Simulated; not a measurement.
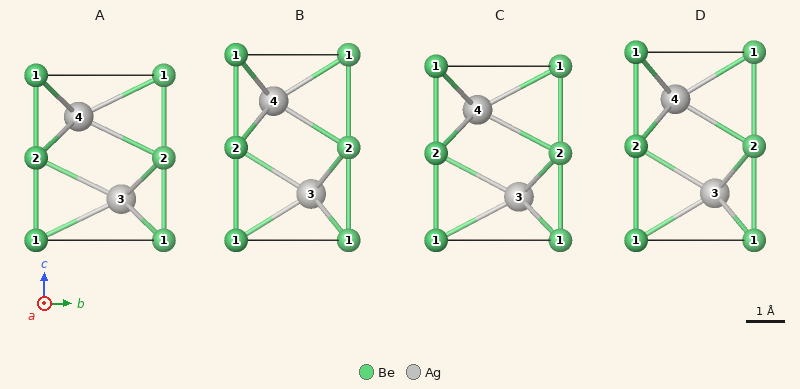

4 geometries from one relaxation of crystalline BeAg (built on the nickel arsenide_194 type) (coarse preliminary run), in shuffled order. Style: ball-and-stick. Shown: the cell of the calculation, along the a axis.

Case: nickel arsenide type (P6_3/mmc, No. 194).

All numbers below come from DFT PBE, scalar-relativistic, plane waves, PAW. Settings: plane-wave cutoff 420 eV; k-point mesh 6 × 6 × 4; occupations gaussian; smearing width 0.1 eV; no spin polarisation; cell and atoms relaxed; force threshold 0.04 eV/Å; at most 70 steps.

Question: Order the frames from highest to lowest energy.

Answer: B, D, C, A. They are steps 0, 1, 3, 7, at +0.500 eV per cell of the calculation, +0.136 eV per cell of the calculation, +22.8 meV per cell of the calculation relative to the last. The energy falls by 0.500 eV per cell of the calculation in 5 accepted moves (7 points after the start). All forces vanish by symmetry, so only the cell relaxes. The pressure goes from 16.71 to −0.19 GPa. At 2 points the geometry stayed and the basis and grid were re-selected for the new cell (energy shift of 13.5 meV per cell of the calculation at most each time). The atoms keep their places relative to the cell (all moves are under 0.005 Å). Cell: a = b 3.432 → 3.897 Å (+13.5 %), c 4.903 → 4.358 Å (−11.1 %). Volume +14.5 %. Some distances before and after: Be1–Be2 2.452 → 2.179 Å, Be1–Ag3 2.330 → 2.500 Å. Bond angles that change, for instance: Be1–Ag3–Be1 94.9° → 102.4°, Ag3–Be1–Ag4 85.1° → 77.6°, Ag3–Be1–Ag3 94.9° → 102.4°. The space group stays P6_3/mmc (No. 194).

Timing: the PBE cell relaxation behind this (4 atoms in its input) took 6.2 s (wall time) on one thread of Intel Xeon 6975P-C (Granite Rapids), with a peak memory of 0.36 GiB. Launch command: `dft run input.yaml --threads 1 --pin off --max-ram 2560MiB --backend cpu --events-out ev --progress --plain --runs-dir out`. The host was shared with other jobs. The program was a development build.
